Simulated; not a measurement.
# Gap against strain: (8,0) GaN nanotube

Set-up. Plane waves with PAW datasets, PBE, Fermi-Dirac smearing of 0.05 eV, no spin-orbit coupling. The period is scaled from its relaxed value of 5.528 Å and the atoms relax, within the symmetry of the start, at each strain ε (in %); gaps, in eV, are read on a band path.

```tsv
period (Å)	energy (eV a cell)	place of the conduction minimum (Γ = 0, Z = 1)	ε	gap
5.307	+0.692	0.00	−4	1.986
5.417	+0.175	0.00	−2	2.001
5.528	0.000	0.00	0	1.918
5.638	+0.181	0.00	2	1.805
5.749	+0.721	0.00	4	1.659
```

One run is withheld: period (Å) = 5.860, with ε = 6. Fit a straight line gap = a + b × ε to the 5 rows shown and predict it.

**Fit.** The means are 0 for ε and 1.874 for gap. The sum of products of deviations is −1.702 and the sum of squares in ε is 40, so b = −1.702 / 40 = −0.04256 and a = 1.874 − (−0.04256) × 0 = 1.874. The residuals' standard deviation, with 3 degrees of freedom, is σ = 0.056.

**Prediction.** gap = 1.874 + (−0.04256) × 6 = 1.619. The run gave 1.488, so the prediction less the run is +0.13. The standard error of a prediction there, σ√(1 + 1/5 + (6 − 0)²/40), is 0.081, and the miss is 1.6 times that, for a point outside the fitted range. With so few rows σ is itself uncertain.

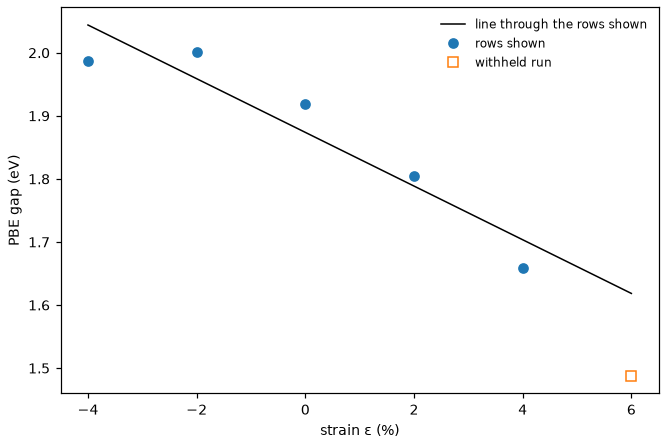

The fitted line, the rows shown and the withheld run.

The gap does not move one way: it turns somewhere between ε = -4 and 0 %, and the true extreme can lie between the rows, beyond the values shown.

**Limits.** Kohn-Sham gaps of a wire among periodic images, which in a check on one flat ribbon (7 Å apart) lowered the gap by 0.2 eV and flattened the slope; the slope b × 100 is a mean deformation potential of the gap, in eV per unit strain. Between neighbouring runs it lies between −8.5 and 0.7 eV, so a bend, a kink or scatter between runs makes one line a rough account. The unstrained row comes from a denser mesh than the others, which shifts its energy a little. Series of this kind are told only where this holds: a gap at every strain (compound wires with polar facets were set aside first). 88 of 101 did.

Measured cost of this study's runs, whether or not they are used above (PBE, GaN, 32 atoms, cutoff 420 eV), all on 4 threads of Arm Neoverse V1, shared host:

| run | k-mesh | runs | wall time |
| --- | --- | --- | --- |
| cell relaxation | 1×1×15 | 1 | 4.4 min |
| SCF, bands and DOS | 1×1×15 | 1 | 9.4 min |
| relaxation of atoms and bands | 1×1×12 | 2 | 10 min each |
| relaxation of atoms and bands | 1×1×11 | 3 | 10 to 11 min each |

[Logs are printed without paths, hosts, clocks, repeated set-up lines and the standing remarks that a program may print on its own settings, such as how far it seeks lower states.]
